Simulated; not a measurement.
# Strength of the C–O bond: CH6O3Si → SiH(OH)2O + CH3

Species: CH6O3Si `CO[SiH](O)O`, singlet; SiH(OH)2O, doublet; CH3 (methyl radical) `[CH3]`, doublet. 

Shapes, held fixed at every level: PBE0-D4/def2-TZVP. Flexible molecules stand in one conformer, not always the lowest. Programs: an electronic-structure code. The zero-point and thermal change to 298 K, harmonic and unscaled (PBE0-D4/def2-TZVP), is -23.6 kJ/mol.

| level | kind | ΔH(298 K) (kJ/mol) | less CCSD(T)/CBS estimate | core time (sum over the molecules) |
| --- | --- | --- | --- | --- |
| SPW92/def2-TZVPP | LDA | +478.9 | +72.0 | 19 s |
| PBE-D4/def2-TZVPP | GGA | +394.3 | -12.6 | 31 s |
| PBE0-D4/def2-TZVPP | global hybrid | +389.2 | -17.7 | 47 s |
| r2SCAN0-D4/def2-TZVPP | global hybrid | +363.5 | -43.4 | 76 s |
| wB97X-V/def2-TZVPP | range-separated hybrid | +400.2 | -6.7 | 1.9 min |
| CCSD/def2-SVP | coupled cluster or CI | +382.8 | -24.1 | – |
| CCSD(T)/def2-TZVPP | coupled cluster or CI | +393.8 | -13.1 | 18 min |
| CCSD(T)/CBS estimate | coupled cluster or CI | +406.9 | 0.0 | 22 min |

The highest level, CCSD(T)/CBS estimate, gives ΔH(298 K) = +406.9 kJ/mol; the levels span +363.5 to +478.9. The column of differences is taken from that level and isn't an error. No measured value is set beside it here. Open shells run unrestricted unless RO is named. The CBS estimate extrapolates MP2 from def2-TZVPP and def2-QZVPP and adds CCSD(T) − MP2 in the triple-zeta set, cores frozen. Core time is wall time times threads, on shared x86 and Arm servers, and rough.

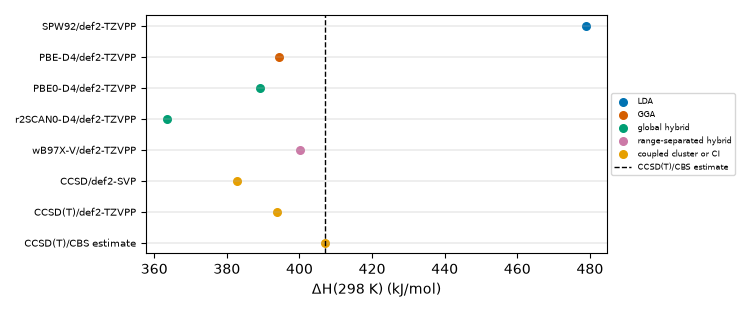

The values of the table, level by level.

Cost: 24 of the runs behind this (inputs of 4 to 11 atoms) took 0.25 s to 5.5 min of wall time each (median 5.4 s), on 2 to 4 threads (processor not recorded). Of these: PBE-D4/def2-TZVPP single point (3 runs), 0.45 to 9.5 s each; r2SCAN0-D4/def2-TZVPP single point (3 runs), 0.85 to 28 s each; wB97X-V/def2-TZVPP single point (3 runs), 1.1 to 41 s each; PBE0-D4/def2-TZVP vibrational analysis (3 runs), 3.1 s to 2.6 min each. Each time covers all that its run computed. The program was a development build.
